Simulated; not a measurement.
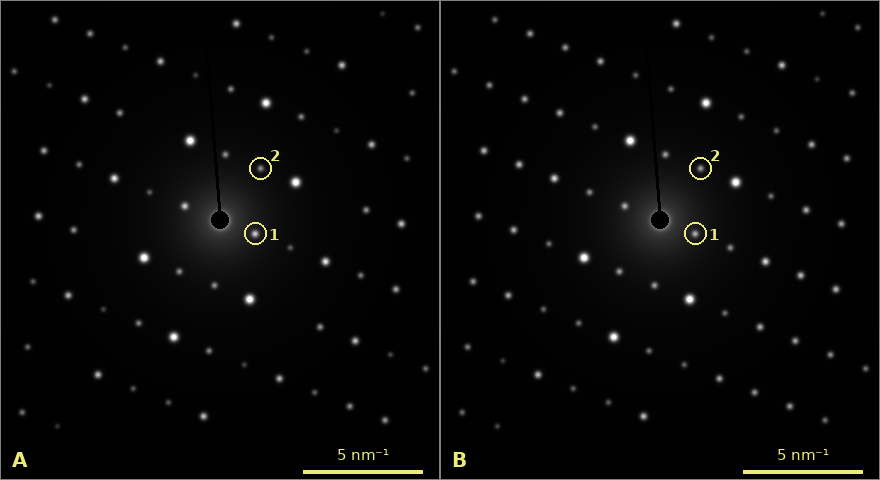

Kinematic electron diffraction patterns (300 kV, B = 0.5 Å², same scale) along [100] of the run's own cell, for the start and the end of one relaxation of Cd2ClO2 with DFT, PAW plane waves, pbe. k mesh 7×7×7. The start is a generated model structure, and the relaxation ends in the nearest stationary point of its symmetry, not necessarily the ground state. Spot 1 is 0 0 -1 and spot 2 is 0 1 0 in both.

Start structure:

```yaml
crystal:
  lattice:
    - [0.00000, 3.76343, 0.00000]
    - [3.76343, 0.00000, 0.00000]
    - [1.88172, 1.88172, -6.25635]
  atoms:
    - { symbol: Cd, position: [0.15000, 0.15000, 0.70000] }
    - { symbol: Cd, position: [0.85000, 0.85000, 0.30000] }
    - { symbol: O, position: [0.75000, 0.25000, 0.50000] }
    - { symbol: O, position: [0.25000, 0.75000, 0.50000] }
    - { symbol: Cl, position: [0.50000, 0.50000, 0.00000] }
```

### Which pattern belongs to the start structure, and which to the relaxed one?

B is the start: its cell gives d(1) = 6.256 Å, d(2) = 3.604 Å and an angle of 73.3°. The spot positions hardly differ, so the intensities decide: those computed from the start structure match B, and A is the relaxed structure.

### Name reflections whose intensity changes strongly on relaxation.

0 1 3 fades out of sight; 0 0 4 goes from 17 to 4.1 % of the strongest spot; 0 1 4 goes from 13 to 7.1 % of the strongest spot; 0 1 5 goes from 11 to 19 % of the strongest spot.

### What did the relaxation do to the structure and the energy?

The cell was held fixed; with the mean shift removed, the atoms moved by up to 0.10 Å relative to the cell; the space group stayed I4/mmm (No. 139); the free energy fell by 18 meV an atom.

Run time: the run behind this (5 atoms in its input) needed 30 s of wall time on 2 threads of Arm Neoverse V1. The command was `dft run input.yaml --threads 2 --pin off --max-ram 3584MiB --backend cpu --events-out ev --progress --plain --runs-dir out`. The host was shared, and the program was a development build.
